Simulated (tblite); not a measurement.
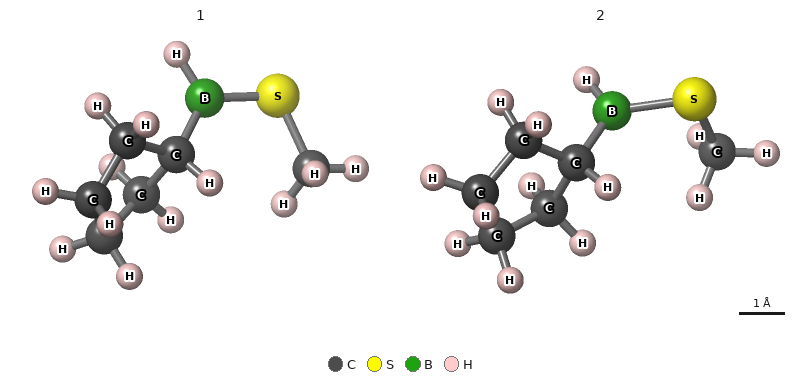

Two geometries of C₆H₁₃BS, drawn at one scale. One is the start of a relaxation, the other its converged end. Style: ball-and-stick. Shown at a tilt.

Theory: tblite, GFN2-xTB geometry optimisation, gas phase. 

Which one is relaxed?

Structure 1 is the relaxed one. An H atom moves most after the best rigid fit: 1.88 Å. By element the largest moves are H 1.88 Å, S 1.26 Å, C 0.64 Å, B 0.40 Å. Near-neighbour distances that change, for instance: B–S 1.881 → 1.757 Å, C–H 1.121 → 1.085 Å, C–C 1.515 → 1.535 Å, B–C 1.600 → 1.581 Å. Among the angles between lasting bonds that change: C–S–B 93.5° → 106.0°, S–B–H 120.0° → 114.2°, S–B–C 120.4° → 124.4°. Groups turn about B–S by about 90°, B–C by about 30°. The energy falls by 88.2 kJ/mol in 170 geometry steps.

Time and hardware: the GFN2-xTB geometry optimisation behind this (21 atoms in its input) needed 3.9 s of wall time on one thread of Intel Xeon at 2.5 GHz, with a peak memory of 0.18 GiB. The host was shared, so the time is rough.
